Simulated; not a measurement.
**Run report: SiHOF2, geometry relaxation**

- system: SiHOF2, multiplicity 2
- method: PBE0/def2-SVP, UKS

Figures and captions count atoms from 1; the log counts them from 0 in places.

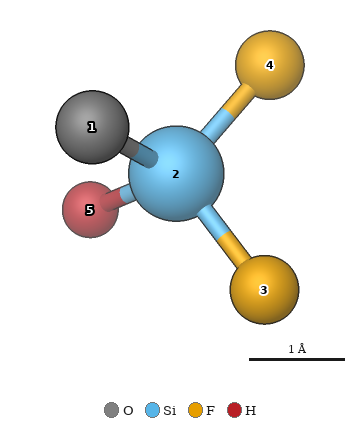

Fig. 1: The structure as given in the input (ball-and-stick view, seen at a tilt; atoms are numbered from 1 in the order of the input). Bond lengths as drawn: F–Si 1.58 Å, H–Si 1.46 Å and O–Si 1.61 Å.

## Input
```yaml
crystal:
  periodic: [false, false, false]
  atoms:
    - {symbol: O, position_ang: [0.027700, 1.137900, -0.556400]}
    - {symbol: Si, position_ang: [0.121400, -0.236200, 0.285200]}
    - {symbol: F, position_ang: [0.731800, -1.405100, -0.592400]}
    - {symbol: F, position_ang: [-1.315500, -0.739700, 0.722100]}
    - {symbol: H, position_ang: [0.954100, -0.003800, 1.464900]}
basis:
  gaussian: {orbitals: def2-SVP}
magnetization: {spin_polarized: true, initial_magnetization: 1}
hamiltonian: {xc: pbe0}
relax: {}
```

Hardware: 1 thread of Arm Neoverse V2, 24 GiB of memory available, shared host.

Command:
```bash
dft run in.yaml --threads 1 --pin off --max-ram 3480MiB --events-out events.jsonl --progress --plain --runs-dir runs
```

## Log
```
The last accepted step is kept in runs//last_step.txt (removed where the run ends without a failure and the disk answers)
Functional definition: PBE0
  name "PBE0"
  parameter a = 0.25
  parameter kappa = 0.804
  parameter beta = 0.06672455060314922
  exchange = (1 - a)*pbe_x(kappa = kappa, mu = beta*pi^2/3) + a*exact_x
  correlation = pbe_c(beta = beta)
634 factors; integrals over basis functions are off by at most 3.4e-4 eV
mean field evaluation 1: about -15351.4017 eV, gradient 3.7e1 eV
mean field evaluation 2: about -15342.1349 eV, gradient 6.2e1 eV
mean field evaluation 4: about -15357.1385 eV, gradient 5.1e0 eV
mean field evaluation 8: about -15357.2551 eV, gradient 1.9e-1 eV
mean field evaluation 16: about -15357.2578 eV, gradient 2.1e-4 eV
mean field evaluation 32: about -15357.2034 eV, gradient 2.2e-1 eV
mean field -15357.25784661 eV, -564.3688163397 hartree, gradient 2.6e-6 eV, S^2 0.752643; 2 other end points of the search recorded, 0 dependent functions left out
the calculation of the forces begins
reference -15357.25786410 eV, -564.3688169823 hartree; 21, 20 occupied and 44, 45 virtual orbitals, 634 factors
relax step   1: F+E_penalty+E_count = -15357.25784661 eV  Δ(F+E_penalty+E_count) = +0.000e0 eV  max|allowed force component| = 1.715e0 eV/Å  Δτ_max = 0.0000 Å  (89 SCF iters, accepted)
these checks for a lower state are left out or cut short: starts, cluster_reference, orbital_swaps, neighbouring_geometries, increment
634 factors; integrals over basis functions are off by at most 3.6e-4 eV
mean field -15357.31626702 eV, -564.3709632503 hartree, gradient 3.1e-7 eV, S^2 0.752667; 0 other end points of the search recorded, 0 dependent functions left out
the calculation of the forces begins
reference -15357.31628441 eV, -564.3709638892 hartree; 21, 20 occupied and 44, 45 virtual orbitals, 634 factors
relax step   2: F+E_penalty+E_count = -15357.31626702 eV  Δ(F+E_penalty+E_count) = -5.842e-2 eV  max|allowed force component| = 9.071e-1 eV/Å  Δτ_max = 0.0255 Å  (78 SCF iters, accepted)
these checks for a lower state are left out or cut short: starts, cluster_reference, orbital_swaps, neighbouring_geometries, increment
634 factors; integrals over basis functions are off by at most 3.7e-4 eV
mean field evaluation 64: about -15357.3377 eV, gradient 2.9e-5 eV
mean field -15357.33771942 eV, -564.3717516112 hartree, gradient 4.7e-7 eV, S^2 0.752694; 0 other end points of the search recorded, 0 dependent functions left out
the calculation of the forces begins
reference -15357.33773668 eV, -564.3717522456 hartree; 21, 20 occupied and 44, 45 virtual orbitals, 634 factors
relax step   3: F+E_penalty+E_count = -15357.33771942 eV  Δ(F+E_penalty+E_count) = -2.145e-2 eV  max|allowed force component| = 6.102e-2 eV/Å  Δτ_max = 0.0270 Å  (80 SCF iters, accepted)
these checks for a lower state are left out or cut short: starts, cluster_reference, orbital_swaps, neighbouring_geometries, increment
634 factors; integrals over basis functions are off by at most 3.7e-4 eV
mean field -15357.33801601 eV, -564.3717625108 hartree, gradient 6.0e-7 eV, S^2 0.752680; 0 other end points of the search recorded, 0 dependent functions left out
the calculation of the forces begins
reference -15357.33803328 eV, -564.3717631454 hartree; 21, 20 occupied and 44, 45 virtual orbitals, 634 factors
relax step   4: F+E_penalty+E_count = -15357.33801601 eV  Δ(F+E_penalty+E_count) = -2.966e-4 eV  max|allowed force component| = 2.634e-2 eV/Å  Δτ_max = 0.0048 Å  (68 SCF iters, accepted)
these checks for a lower state are left out or cut short: starts, cluster_reference, orbital_swaps, neighbouring_geometries, increment
634 factors; integrals over basis functions are off by at most 3.7e-4 eV
mean field evaluation 96: about -15357.3381 eV, gradient 5.3e-7 eV
mean field -15357.33805615 eV, -564.3717639861 hartree, gradient 5.6e-7 eV, S^2 0.752667; 0 other end points of the search recorded, 0 dependent functions left out
the calculation of the forces begins
reference -15357.33807342 eV, -564.3717646206 hartree; 21, 20 occupied and 44, 45 virtual orbitals, 634 factors
relax step   5: F+E_penalty+E_count = -15357.33805615 eV  Δ(F+E_penalty+E_count) = -4.014e-5 eV  max|allowed force component| = 1.538e-2 eV/Å  Δτ_max = 0.0024 Å  (81 SCF iters, accepted)
these checks for a lower state are left out or cut short: starts, cluster_reference, orbital_swaps, neighbouring_geometries, increment
634 factors; integrals over basis functions are off by at most 3.7e-4 eV
mean field -15357.33806397 eV, -564.3717642734 hartree, gradient 2.5e-7 eV, S^2 0.752667; 0 other end points of the search recorded, 0 dependent functions left out
the calculation of the forces begins
reference -15357.33808124 eV, -564.3717649081 hartree; 21, 20 occupied and 44, 45 virtual orbitals, 634 factors
relax step   6: F+E_penalty+E_count = -15357.33806397 eV  Δ(F+E_penalty+E_count) = -7.818e-6 eV  max|allowed force component| = 1.734e-3 eV/Å  Δτ_max = 0.0006 Å  (67 SCF iters, accepted)
634 factors; integrals over basis functions are off by at most 3.7e-4 eV
mean field evaluation 128: about -15357.3381 eV, gradient 1.1e-4 eV
```

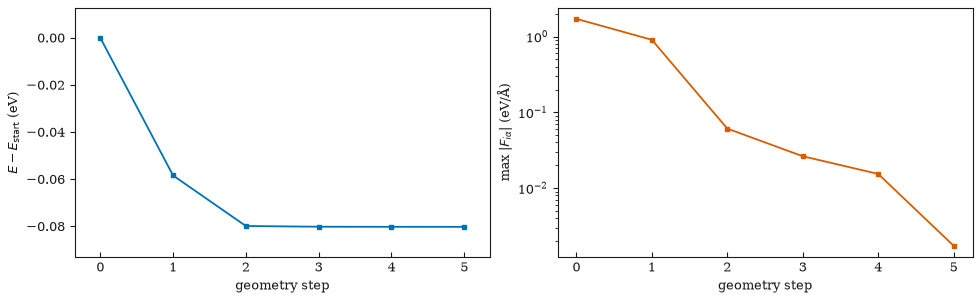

Fig. 2: Progress of the relaxation, step by step (the first geometry is step 0 here and step 1 in the log).

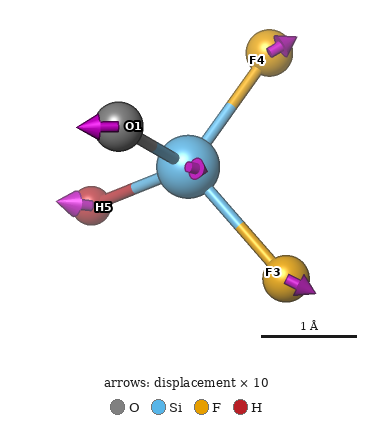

Fig. 3: The starting structure with the displacements as pink arrows, magnified 10 times (ball-and-stick view, seen at a tilt). The two geometries are laid on each other by the best rigid fit. O1 moves most after the best rigid fit: 0.046 Å. Largest moves by element: O 0.046 Å, H 0.044 Å, F 0.036 Å, Si 0.029 Å. Distances before and after: O1–Si2 1.614 → 1.668 Å, Si2–F3 1.584 → 1.603 Å, Si2–H5 1.463 → 1.475 Å. Among the angles that change: O1–Si2–H5 108.6° → 104.2°. Over 5 geometry steps the energy falls by 0.080 eV. Largest force component: 1.7 eV/Å at the start, 0.0017 eV/Å at the end. (Atoms are counted from 1 in the order of the input.)

```
mean field -15357.33806397 eV, -564.3717642734 hartree, gradient 2.5e-7 eV, S^2 0.752667; 3 other end points of the search recorded, 0 dependent functions left out
the calculation of the forces begins
reference -15357.33808124 eV, -564.3717649081 hartree; 21, 20 occupied and 44, 45 virtual orbitals, 634 factors
Total energy: -15357.33808124 eV, -564.3717649081 hartree
Atom 0 at     0.048270     1.177365    -0.544265 Å, force     0.000107    -0.000256     0.000301 eV/Å
Atom 1 at     0.117385    -0.263826     0.292999 Å, force     0.000492     0.001734    -0.000128 eV/Å
Atom 2 at     0.732175    -1.436575    -0.610003 Å, force     0.000046    -0.000808    -0.000239 eV/Å
Atom 3 at    -1.344093    -0.761787     0.722918 Å, force    -0.000581    -0.000614     0.000149 eV/Å
Atom 4 at     0.965764     0.037922     1.461751 Å, force    -0.000063    -0.000056    -0.000083 eV/Å
Dipole moment:     0.151178     0.018214     0.226267 e Å
```

## Trajectory as extended XYZ (Å, eV, eV/Å), 6 frames, from step=1 to step=6
```
5
Properties=species:S:1:pos:R:3:forces:R:3 step=1 energy=-15357.25785
O     0.0277    1.1379   -0.5564   -0.0074   1.7145  -0.8798
Si    0.1214   -0.2362    0.2852    0.2618  -1.1484   0.9898
F     0.7318   -1.4051   -0.5924    0.3374  -0.6034  -0.5026
F    -1.3155   -0.7397    0.7221   -0.7913  -0.2371   0.2215
H     0.9541   -0.0038    1.4649    0.1995   0.2744   0.1710
5
Properties=species:S:1:pos:R:3:forces:R:3 step=2 energy=-15357.31627
O     0.0387    1.1549   -0.5479    0.0012   0.9071  -0.4573
Si    0.1180   -0.2512    0.2875    0.1852  -0.5890   0.5869
F     0.7322   -1.4209   -0.6030    0.1576  -0.3030  -0.2419
F    -1.3314   -0.7502    0.7219   -0.3846  -0.1269   0.1060
H     0.9621    0.0204    1.4649    0.0407   0.1119   0.0064
5
Properties=species:S:1:pos:R:3:forces:R:3 step=3 energy=-15357.33772
O     0.0519    1.1763   -0.5381   -0.0138   0.0601  -0.0517
Si    0.1153   -0.2663    0.2910    0.0374  -0.0060   0.0610
F     0.7327   -1.4379   -0.6108   -0.0081  -0.0171  -0.0055
F    -1.3455   -0.7625    0.7234   -0.0095  -0.0166  -0.0047
H     0.9650    0.0435    1.4578   -0.0061  -0.0205   0.0009
5
Properties=species:S:1:pos:R:3:forces:R:3 step=4 energy=-15357.33802
O     0.0499    1.1780   -0.5421   -0.0065   0.0088  -0.0145
Si    0.1164   -0.2644    0.2917    0.0186   0.0048   0.0263
F     0.7323   -1.4374   -0.6096   -0.0017  -0.0061  -0.0090
F    -1.3442   -0.7626    0.7234   -0.0097  -0.0035  -0.0039
H     0.9651    0.0396    1.4599   -0.0007  -0.0041   0.0010
5
Properties=species:S:1:pos:R:3:forces:R:3 step=5 energy=-15357.33806
O     0.0485    1.1775   -0.5440    0.0000   0.0004  -0.0003
Si    0.1176   -0.2637    0.2933   -0.0129  -0.0154  -0.0121
F     0.7318   -1.4369   -0.6101   -0.0018   0.0097   0.0076
F    -1.3442   -0.7622    0.7226    0.0112   0.0056  -0.0008
H     0.9658    0.0384    1.4616    0.0035  -0.0004   0.0056
5
Properties=species:S:1:pos:R:3:forces:R:3 step=6 energy=-15357.33806
O     0.0483    1.1774   -0.5443    0.0001  -0.0003   0.0003
Si    0.1174   -0.2638    0.2930    0.0005   0.0017  -0.0001
F     0.7322   -1.4366   -0.6100    0.0000  -0.0008  -0.0002
F    -1.3441   -0.7618    0.7229   -0.0006  -0.0006   0.0001
H     0.9658    0.0379    1.4618   -0.0001  -0.0001  -0.0001
```

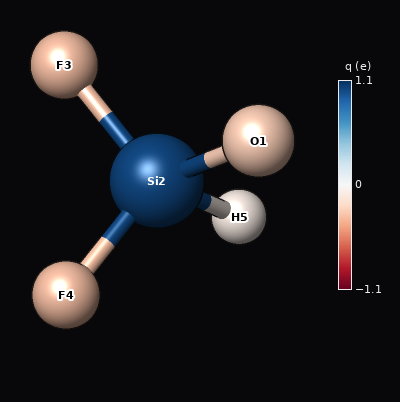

Fig. 4: Mulliken charges, as the colour of each atom (ball-and-stick view, seen at a tilt; atoms are numbered from 1 in the order of the input). By element: O −0.27, Si +1.00, F −0.33 and H −0.08 e.

## Summary

| quantity | value |
| --- | --- |
| outcome | converged |
| total energy | −564.371765 hartree |
| basis functions | 65 |
| largest force | 0.002 eV/Å |
| ⟨S²⟩ | 0.753 |
| SCF solution under orbital rotations | stable |
| dipole moment | 1.31 D |
| wall time | 29 s |
| peak memory | 0.16 GiB |
